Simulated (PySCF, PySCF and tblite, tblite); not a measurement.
# C4H7NO: conformers and averaged spectra, part 4 of 4

PySCF and tblite. Atoms count from 0. Earlier steps stand in the parts before.

## Step 23: The ensemble: properties at PBE0/pcSseg-1

What the job is given:

```
{"job": {"study": "conf", "smiles": "COCCC#N", "search": {"seed": 4373, "n_embed": 90, "ff_keep": 18, "window": 4.0, "nmax": 7, "temps": [200, 250, 298.15, 350, 400], "t_ref": 298.15, "order": 0.001, "geom": true}, "level": {"nmr": {"xc": "PBE0", "basis": "pcSseg-1"}, "sp": {"xc": "PBE0", "basis": "def2-TZVP"}, "j": {"xc": "B3LYP", "basis": {"default": "pcSseg-1", "H": "pcJ-1"}, "nuclei": ["H", "F", "P", "Si", "B"], "top": 4}}, "kind": "conf"}, "charge": 0, "multiplicity": 1}
C     -2.157426     0.414623    -0.231287
O     -1.066683    -0.283995     0.286782
C      0.087397    -0.158459    -0.478944
C      1.180746    -0.954584     0.220510
C      2.453366    -0.891816    -0.482131
N      3.456413    -0.825923    -1.055118
H     -3.008103     0.258935     0.446130
H     -1.956166     1.501741    -0.301380
H     -2.438477     0.053884    -1.240155
H     -0.063084    -0.544672    -1.507918
H      0.396501     0.902510    -0.576323
H      0.865912    -2.006193     0.311024
H      1.311897    -0.569265     1.244037
```

The log of the run:

```text
conformer  sym    E(xTB)   E(DFT)   G(298.15 K)  weight  dipole/D
    1     C1      0.000    1.465    1.440   0.0420    3.033
    2     C1      0.424    1.201    0.986   0.0904    3.827
    3     Cs      0.184    0.000    0.000   0.4772    3.943
    4     C1      1.085    0.530    0.172   0.3572    4.718
    5     C1      1.376    1.748    1.578   0.0333    4.723

mean shielding (ppm) by class
class atoms           200 K      250 K   298.15 K      350 K      400 K
  0 C  0            125.147    125.236    125.323     125.41    125.484
  1 O  1            310.403    310.403    310.425    310.457    310.489
  2 C  2            114.714    114.745    114.773    114.799    114.821
  3 C  3            164.854    164.962    165.082    165.207    165.315
  4 C  4             62.253     62.125     62.034     61.958     61.901
  5 N  5             -41.02    -41.018    -41.052    -41.105     -41.16
  6 H  6,7,8         27.904     27.905     27.906     27.906     27.906
  7 H  9,10          28.035     28.022     28.008     27.993      27.98
  8 H  11,12           29.0     29.009     29.016     29.022     29.026
```

It took 2.9 min on 1 thread of Arm Neoverse V2, shared host. This counts the runs that the step sums up.

The search (ETKDG and KDG, MMFF94s, GFN2-xTB) embedded 90 structures, kept 5 distinct ones after the force field and 5 after xTB; 5 were carried on (window 4.0 kcal/mol at the search's own energies). Energies: PBE0/def2-TZVP with D3(BJ).

Conformer by conformer (298 K):

| no. | group | mirror pair | ΔE xTB | ΔE DFT | ΔG | weight (%) | μ (D) | C0–O1–C2–C3 (°) | O1–C2–C3–C4 (°) | A, B, C (GHz) |
| --- | --- | --- | --- | --- | --- | --- | --- | --- | --- | --- |
| 1 | C1 | yes | 0.00 | 1.47 | 1.44 | 4.2 | 3.03 | 80 | -76 | 5.97, 2.56, 1.92 |
| 2 | C1 | yes | 0.42 | 1.20 | 0.99 | 9.0 | 3.83 | 80 | 178 | 14.10, 1.53, 1.49 |
| 3 | Cs | no | 0.18 | 0.00 | 0.00 | 47.7 | 3.94 | 179 | -180 | 18.55, 1.42, 1.35 |
| 4 | C1 | yes | 1.08 | 0.53 | 0.17 | 35.7 | 4.72 | -174 | 64 | 8.13, 1.96, 1.69 |
| 5 | C1 | yes | 1.38 | 1.75 | 1.58 | 3.3 | 4.72 | 68 | 54 | 6.72, 2.24, 1.97 |

Energies in kcal/mol. ΔG holds xTB vibrations and rotation, symmetry numbers and mirror pairs.

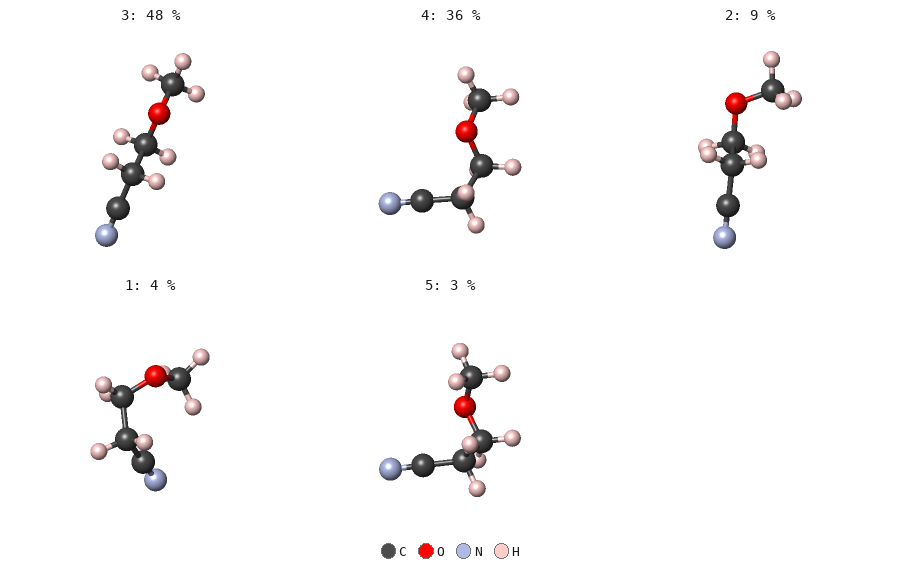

The conformers with their weights.

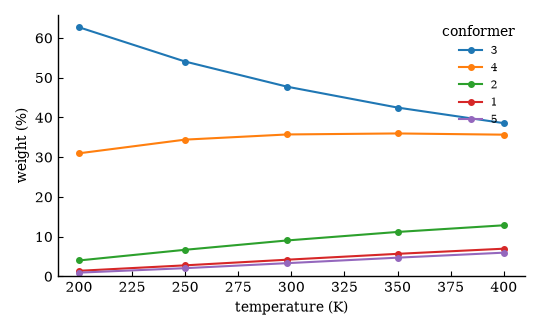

Weights against temperature.

How the weights hang on the way they are made:

| scheme | 3 | 4 | 2 | 1 | 5 | mean μ (D) |
| --- | --- | --- | --- | --- | --- | --- |
| DFT free energy | 48 | 36 | 9 | 4 | 3 | 4.20 |
| DFT energy, symmetry counted | 42 | 35 | 11 | 7 | 4 | 4.17 |
| DFT energy alone | 60 | 24 | 8 | 5 | 3 | 4.10 |
| xTB energy, symmetry counted | 17 | 8 | 23 | 47 | 5 | 3.58 |
| xTB free energy | 25 | 10 | 24 | 36 | 4 | 3.70 |
| lowest conformer only | 100 | 0 | 0 | 0 | 0 | 3.94 |
| equal weights | 20 | 20 | 20 | 20 | 20 | 4.05 |
| conformers found from three starts alone | 0 | 100 | 0 | 0 | 0 | 4.72 |

Shifts against references run at the same level (¹⁵N NH3 265.7, ¹⁷O H2O 334.6, ¹H TMS 31.27, ¹³C TMS 184.4 ppm of shielding), by class of atoms, at 298 K:

| atoms | environment | no. 3 | no. 4 | no. 2 | average |
| --- | --- | --- | --- | --- | --- |
| C4 | nitrile carbon | 121.5 | 123.3 | 121.6 | 122.4 |
| C2 | sp3 CH2 bonded to O | 69.8 | 69.5 | 69.6 | 69.6 |
| C0 | methyl carbon bonded to O | 59.4 | 59.4 | 57.4 | 59.1 |
| C3 | sp3 CH2 α to a nitrile | 19.4 | 20.4 | 15.3 | 19.3 |
| H6, H7, H8 | hydrogen on a methyl carbon bonded to O | 3.37 | 3.36 | 3.25 | 3.36 |
| H9, H10 | hydrogen on an sp3 CH2 bonded to O | 3.23 | 3.17 | 3.53 | 3.26 |
| H11, H12 | hydrogen on an sp3 CH2 α to a nitrile | 2.31 | 2.19 | 2.25 | 2.25 |
| O1 | ether oxygen | 23.8 | 25.1 | 21.0 | 24.1 |
| N5 | nitrile nitrogen | 307.2 | 305.4 | 308.0 | 306.7 |

Couplings (Hz, B3LYP/pcSseg-1+pcJ-1; one pair named for each class, the eight largest averages at most for each number of bonds), from conformers that hold 97 % of the weight:

| pair | bonds | no. 3 | no. 4 | no. 2 | average |
| --- | --- | --- | --- | --- | --- |
| H11–H12 | 2 | -18.8 | -18.9 | -18.2 | -18.8 |
| H6–H7 | 2 | -11.5 | -11.5 | -11.7 | -11.6 |
| H9–H10 | 2 | -9.4 | -9.8 | -13.7 | -10.2 |
| H9–H12 | 3 | 14.2 | 3.3 | 13.8 | 9.6 |
| H9–H11 | 3 | 5.7 | 8.7 | 5.4 | 6.9 |

Effective distances for nuclear Overhauser effects, ⟨r⁻⁶⟩^(−1/6) as a mean over all pairs of two classes, so longer than the nearest pair where a class holds remote atoms (Å): H9···H11 2.64; H6···H9 2.82; H6···H11 3.86.

## Step 24: Outcome

This closing draws on all 4 parts.

| quantity | value |
| --- | --- |
| conformers | 5; the first in weight is no. 3 (Cs), 48 % at 298 K |
| root-mean-square dipole | 4.22 D |
| averaged ¹³C shifts (PBE0/pcSseg-1) | 122.4, 69.6, 59.1, 19.3 ppm |
| averaged ¹H shifts (PBE0/pcSseg-1) | 3.36, 3.26, 2.25 ppm |

At 298 K conformer 3 holds 48 % of the ensemble (63 % at 200 K, 39 % at 400 K). xTB puts no. 1 lowest, DFT no. 3. Among conformers over 5 %, C3 differs by 5.1 ppm, while the average moves by 0.5 ppm from 200 to 400 K. Among vicinal couplings, H9–H12 differs most between the conformers listed (14.2 for no. 3, 3.3 for no. 4, 13.8 for no. 2; average 9.6 Hz).
